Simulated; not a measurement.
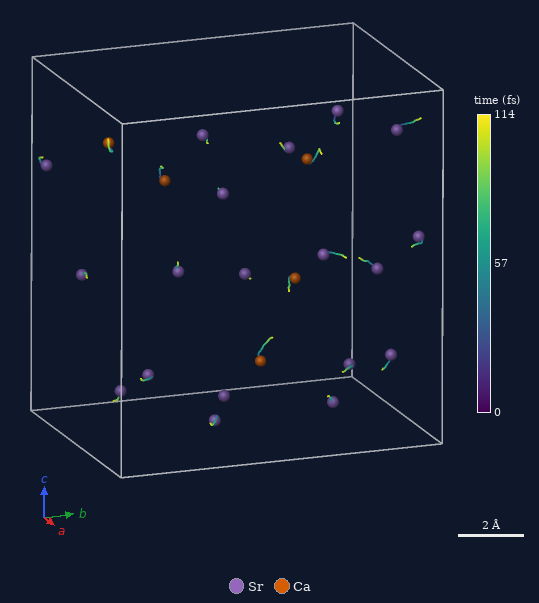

Molecular dynamics of an amorphous cell of composition Sr19Ca5 (24 atoms in the cell), 114 fs long. Lines trace each atom's path, coloured by time; spheres stand at the starting positions. Seen slightly off an axis in the simulation cell.

Method: DFT PBE, scalar-relativistic, plane waves, PAW. Set-up: plane-wave cutoff 420 eV; k-point mesh 1 × 1 × 1; Fermi-Dirac smearing 0.133 eV; volume 0.96 times that of the reference cell; set temperature 1540 K; time step 3 fs.

Input
```yaml
crystal:
  lattice:
    - [10.49788, -0.166876, 0.073854]
    - [-0.166876, 10.389535, 0.221377]
    - [0.073854, 0.221377, 11.199018]
  atoms:
    - { symbol: Sr, position: [0.2888575608, 0.7205628484, 0.7290371253] }
    - { symbol: Sr, position: [0.8118999967, 0.3671433485, 0.7322039686] }
    - { symbol: Sr, position: [0.1381619666, 0.0067704924, 0.7189142764] }
    - { symbol: Sr, position: [0.6111838368, 0.2855535629, 0.4815549825] }
    - { symbol: Sr, position: [0.3319161033, 0.5719081975, 0.3948481925] }
    - { symbol: Sr, position: [0.7957891669, 0.9824640911, 0.548735491] }
    - { symbol: Sr, position: [0.4235067406, 0.2456882508, 0.1579725434] }
    - { symbol: Sr, position: [0.4540166716, 0.4041125953, 0.826258471] }
    - { symbol: Sr, position: [0.1335615772, 0.1197249787, 0.3978909141] }
    - { symbol: Sr, position: [0.2120589844, 0.9324300298, 0.0823552197] }
    - { symbol: Sr, position: [0.5004131685, 0.9967588431, 0.7926525708] }
    - { symbol: Sr, position: [0.9066353865, 0.8663893876, 0.2469435443] }
    - { symbol: Sr, position: [0.2944884086, 0.5188037865, 0.0478915726] }
    - { symbol: Sr, position: [0.966864816, 0.6375920549, 0.5635532086] }
    - { symbol: Sr, position: [0.4979473259, 0.9378972803, 0.4058863064] }
    - { symbol: Sr, position: [0.7114918777, 0.3726652593, 0.0717760127] }
    - { symbol: Sr, position: [0.0764474091, 0.2575517066, 0.0454562362] }
    - { symbol: Sr, position: [0.9639808573, 0.6809302845, 0.9651208475] }
    - { symbol: Sr, position: [0.5919759355, 0.7746603723, 0.0621460802] }
    - { symbol: Ca, position: [0.9687001096, 0.44228944, 0.2815866532] }
    - { symbol: Ca, position: [0.67624597, 0.6312958332, 0.4422858421] }
    - { symbol: Ca, position: [0.8271213809, 0.0060804168, 0.9133867801] }
    - { symbol: Ca, position: [0.6454522307, 0.6765300301, 0.7687610076] }
    - { symbol: Ca, position: [0.1919995452, 0.3606127337, 0.6518936263] }
  symmetry: { detect: false }
basis:
  ecutwfc: 420
  xc_grid: 1
kpoints:
  mp_grid: { grid: [1, 1, 1], shift: [0.25, 0.25, 0.25] }
hamiltonian:
  xc: pbe
scf:
  occupations: { method: fermi_dirac, width: 0.1327 }
  lower_state_search: "off"
  convergence: { dr2_threshold: 1.0e-05 }
output:
  forces: true
  stress: true
md:
  timestep: 3.0
  n_steps: 38
  ensemble: nvt_langevin
  friction: 0.03
  temperature: 1540.0
  initial_velocities: maxwell_boltzmann
  seed: 46215
```

Run as
```bash
dft run input.yaml --threads 2 --pin off --max-ram 5120MiB --backend cpu --events-out ev --progress --plain --runs-dir out
```

**What do the traces tell about the motion?**

In the second half of the run the atoms are, in the root-mean-square, this far from where they began (common drift taken out): Ca 0.53 Å, Sr 0.41 Å. The run lasts only 114 fs, too short to tell vibration from diffusion. The mean temperature in the second half is 1735 K (standard deviation 147 K). The potential energy still changes at the end, so equilibrium isn't shown. The potential energy in the second half lies on average 11.8 meV per atom above the first frame. The mean pressure there is 2.0 GPa.

Limits of the set-up: the k-point mesh may be coarse for a cell with partly filled bands.

Cost: 6.5 min on 2 threads of Arm Neoverse V1, on a shared host, peak memory 1.3 GiB.
